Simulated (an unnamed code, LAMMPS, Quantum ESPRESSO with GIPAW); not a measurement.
# P4Si3Ca10O26: predicting 29Si, 43Ca and 31P parameters site by site

The model is a phosphosilicate glass of 43 atoms, P4Si3Ca10O26, relaxed by DFT.

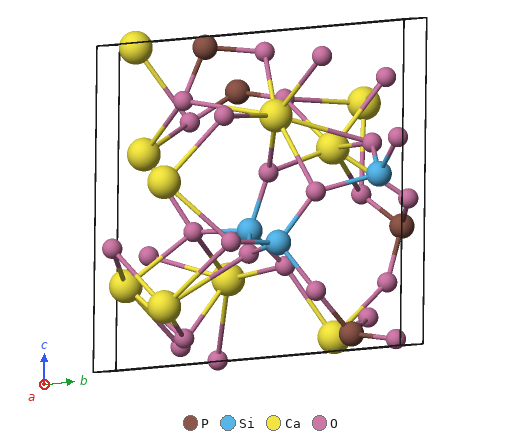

The relaxed model (phosphorus brown, silicon blue, calcium yellow, oxygen pink).

```csv
atom,surroundings,further,mean bond (Å),bridge angle (°)
P1,Q0,-,1.561,-
P2,Q1,next 1 Si,1.560,143
P3,Q0,-,1.555,-
P4,Q0,-,1.564,-
Si5,Q1,next 1 Si,1.647,138
Si6,Q1,next 1 Si,1.662,142
Si7,Q3,"next 1 P, 2 Si",1.649,141
Ca8,Ca[6],-,2.446,-
Ca9,Ca[7],-,2.481,-
Ca10,Ca[7],-,2.536,-
Ca11,Ca[6],-,2.473,-
Ca12,Ca[7],-,2.437,-
Ca13,Ca[5],-,2.347,-
Ca14,Ca[6],-,2.441,-
Ca15,Ca[6],-,2.364,-
Ca16,Ca[6],-,2.397,-
Ca17,Ca[5],-,2.345,-
```

**Question.** What NMR parameters does DFT with PBE give for these sites (GIPAW shieldings, PAW field gradients)?

To turn shieldings into shifts, lines fitted to measured solids are used. 29Si: δ = (307.6 − σ) / 1.246, zero at TMS, fitted to 11 measured sites in Al2Si2O5(OH)4, Al2SiO5, BaSiO3, Li2Si2O5, LiAlSi2O6, Mg3Si4O10(OH)2, Na2Si2O5, SiO2 and SrLi2SiO4 and others, with a scatter of 1.4 ppm (standard error over the points kept); 31P: δ = (280.8 − σ) / 1.327, zero at 85 % H3PO4, fitted to 6 measured sites in AlPO4, BPO4, CaHPO4·2H2O, GaPO4, Li3PO4 and NH4H2PO4, with a scatter of 0.93 ppm (standard error over the points kept). Those crystals were relaxed in atoms and cell by the unnamed code on the PAW set used for this model (soft_1). The σ that goes into the lines is σ_iso plus the shape term of a spherical sample, 7.6 ppm here. No line is used for 43Ca: fewer than four measured compounds were at hand. The silicon line rests on four-coordinate oxides alone.

σ_iso holds no macroscopic shape term. C_Q is for 43Ca.

| atom | σ_iso (ppm) | span (ppm) | δ_iso (ppm) | C_Q (MHz) | η_Q |
| --- | --- | --- | --- | --- | --- |
| P1 | 272.3 | 86.8 | 0.7 | - | - |
| P2 | 287.0 | 93.1 | -10.4 | - | - |
| P3 | 283.6 | 62.4 | -7.9 | - | - |
| P4 | 273.2 | 74.6 | 0.0 | - | - |
| Si5 | 404.9 | 58.4 | -84.2 | - | - |
| Si6 | 405.9 | 97.7 | -85.0 | - | - |
| Si7 | 420.6 | 80.0 | -96.8 | - | - |
| Ca8 | 1017 | 156 | - | 6.25 | 0.77 |
| Ca9 | 1074 | 94 | - | 3.72 | 1.00 |
| Ca10 | 1092 | 112 | - | -3.20 | 0.64 |
| Ca11 | 1078 | 134 | - | -4.14 | 0.93 |
| Ca12 | 1051 | 67 | - | 2.87 | 0.48 |
| Ca13 | 1031 | 198 | - | -5.87 | 0.90 |
| Ca14 | 1072 | 77 | - | 3.92 | 0.96 |
| Ca15 | 1025 | 89 | - | 2.80 | 0.97 |
| Ca16 | 1032 | 216 | - | 4.99 | 0.64 |
| Ca17 | 1051 | 85 | - | -3.64 | 0.49 |

The mean 29Si shift falls with the number of bridging anions, by 6 ppm per bridge from Q1 to Q3, the order on which Qn assignments rest, though with so few atoms angles weigh in as well. The 43Ca shift (read from the shieldings) falls as the mean bond lengthens (correlation -0.71 over 10 atoms). The mean 31P shift falls with the number of bridging anions, by 8 ppm per bridge from Q0 to Q1, the order on which Qn assignments rest, though with so few atoms angles weigh in as well. The shares of structural units belong to this one small cell, cooled at 50 K/ps, and are not those of a real glass; strain and the lack of motion tend to raise C_Q of tetrahedral and modifier sites. With so few bridging anions this composition lies at or beyond the edge of glass formation, so the cell is a disordered model more than a glass that can be cast. The response used a single k-point, (¼, ¼, ¼). In tests on three oxide cells of about 25 atoms that left errors of 1 to 3.5 ppm on Si and Al, under 1 ppm on B, Li and H and 5 to 12 ppm on O (r.m.s., against a shifted 2×2×2 mesh); other nuclei were not tested. Spans missed by up to 10 ppm on Si and Al and by tens of ppm on O, so none are given for anions.

Measured cost of this study's runs, whether or not they are used above (PBE, Ca10Si3P4O26, 43 atoms), on shared hosts:

| program | run | k-mesh | cutoff | hardware | wall time |
| --- | --- | --- | --- | --- | --- |
| unnamed code | SCF and fields at the nuclei | 2×2×2 | 420 eV | 4 threads of Arm Neoverse V1 | 40 s |

Each time is that of one step. Some steps read the files of earlier runs, which need not all be listed here.

[Logs are printed without paths, hosts, clocks, repeated set-up lines and the standing remarks that a program may print on its own settings, such as how far it seeks lower states.]

[Hosts, paths, dates, database ids (printed as entryN), source tags and the programs' standing remarks are cut or masked in the printed files.]

[Where a shifted k mesh is named, it is that of the shielding runs; field gradients and relaxations by the unnamed code can have run on the unshifted mesh.]

[This study's Quantum ESPRESSO runs used a patched development version (8.0dev).]
